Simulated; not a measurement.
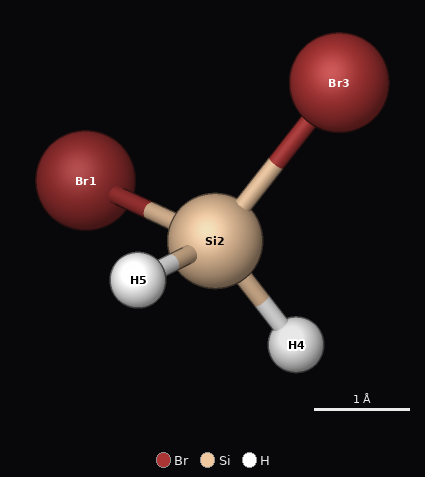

*The input geometry (ball-and-stick view, seen at a tilt; atoms are numbered from 1 in the order of the input).*

Bond lengths as drawn: Br–Si 2.21 Å and H–Si 1.48 Å.

SiH2Br2: single-point calculation

SiH2Br2, SMILES Br[SiH2]Br, computed with HF/pcseg-2, RHF.

The geometry comes from this level: PBE0-D4/def2-TZVP.

## Input
```yaml
basis:
  gaussian:
    orbitals: pcseg-2
crystal:
  periodic: [false, false, false]
  atoms:
    - {symbol: Br, position_ang: [-1.672690, -1.239290, 0.362310]}
    - {symbol: Si, position_ang: [0.158230, -0.046290, 0.054680]}
    - {symbol: Br, position_ang: [-0.295570, 1.814160, -1.042010]}
    - {symbol: H, position_ang: [1.103430, -0.843230, -0.751710]}
    - {symbol: H, position_ang: [0.706590, 0.314640, 1.376730]}
hamiltonian:
  xc: hf
scf:
  lower_state_search: off
```

Launch command:
```bash
dft run run.yaml --threads 1 --pin off --max-ram 3480MiB --events-out events.jsonl --progress --plain --runs-dir runs
```

## Log
```
Functional definition: HF
  name "HF"
  exchange = exact_x
  correlation = 0
these checks for a lower state are left out or cut short: stability, starts, cluster_reference, orbital_swaps, neighbouring_geometries, increment
1385 factors; their error is unknown
mean field evaluation 1: about -147891.8653 eV, gradient 1.5e1 eV
mean field evaluation 2: about -147892.6022 eV, gradient 6.9e0 eV
mean field evaluation 4: about -147892.7529 eV, gradient 3.0e-1 eV
mean field evaluation 8: about -147895.9047 eV, gradient 2.5e-1 eV
mean field -147895.90479350 eV, -5435.0742537163 hartree, gradient 1.5e-6 eV, S^2 0.000000; 0 other end points of the search recorded, 0 dependent functions left out
reference -147895.90479350 eV, -5435.0742537163 hartree; 43, 43 occupied and 105, 105 virtual orbitals, 1385 factors
Total energy: -147895.90479350 eV, -5435.0742537163 hartree
Checks for a lower state left out: stability, starts, cluster_reference, orbital_swaps, neighbouring_geometries, increment
```

## Results in brief

| quantity | value |
| --- | --- |
| outcome | converged |
| total energy | −5435.074254 hartree |
| basis functions | 148 |
| hardware | 1 thread of Arm Neoverse V2, 24 GiB of memory available, shared host |
| wall time | 2.2 s |
| peak memory | 0.32 GiB |
